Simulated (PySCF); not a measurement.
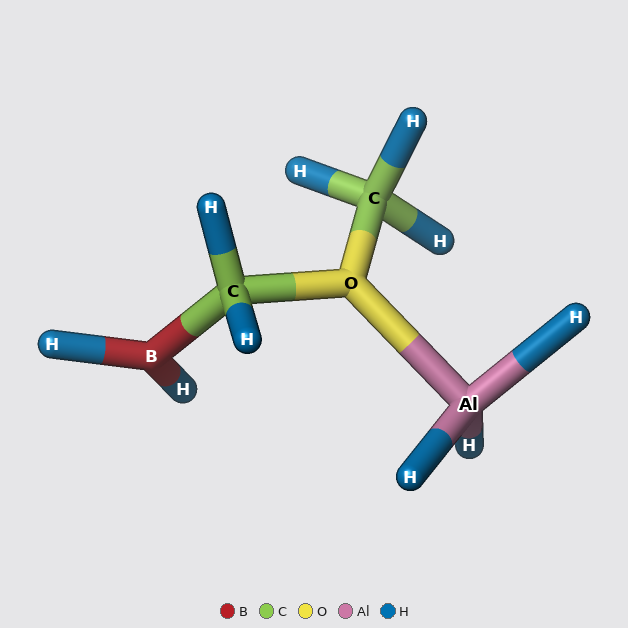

Geometry: a frame of a GFN2-xTB molecular-dynamics simulation, not a minimum. Properties computed with PBE0/pcSseg-1, gas phase (PySCF 2.14.0).

> What is the dipole moment?

4.92 D.

> Estimate the HOMO energy (Kohn–Sham orbital).

−7.19 eV.

> Give the HOMO–LUMO gap at this level.

4.83 eV.

Time and hardware: the PBE0/pcSseg-1 NMR shielding run behind this (15 atoms in its input) needed 44 s (wall time) on one thread (processor not recorded).
